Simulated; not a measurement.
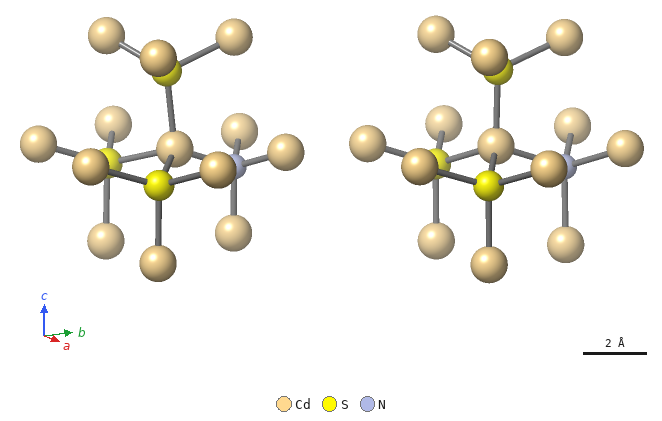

Two geometries of a defect cell of composition Cd48S47N, drawn at one scale. One is the start of a relaxation, the other its converged end. The picture is a ball-and-stick view of the atoms within 4.2 Å of the atom that moves most (axes of the cell of the calculation (origin shifted)), seen slightly off an axis.

Theory: DFT, PBEsol, PAW, plane waves. (plane-wave cutoff 420 eV; k-point mesh 1 × 1 × 1; mesh shifted by (0.25, 0.25, 0.25); collinear spin; atoms relaxed in a fixed cell; force threshold 0.03 eV/Å; at most 80 steps)

Q: Which one is relaxed?

A: The left one is the relaxed one. The atom that moves furthest is a Cd atom (0.40 Å roughly along [0 3 −1]). Largest moves by element: Cd 0.40 Å, S 0.12 Å, N 0.02 Å. The cell doesn't change. Near-neighbour distances that change, for instance: Cd–N 2.541 → 2.162 Å, Cd–N 2.551 → 2.174 Å, Cd–S 2.473 → 2.579 Å, Cd–S 2.489 → 2.593 Å. Among the angles between lasting bonds that change: S–Cd–S 110.6° → 101.2°, S–Cd–N 108.5° → 117.6°, Cd–S–Cd 109.0° → 117.1°. After 5 geometry steps the energy has fallen by 1.704 eV per cell of the calculation. Largest force component: 1.5 eV/Å at the start, 0.0088 eV/Å at the end. The run took 31 s on 1 × NVIDIA GB300 Max-Q with 8 threads of Arm Neoverse-V2, peak memory 2.9 GiB.
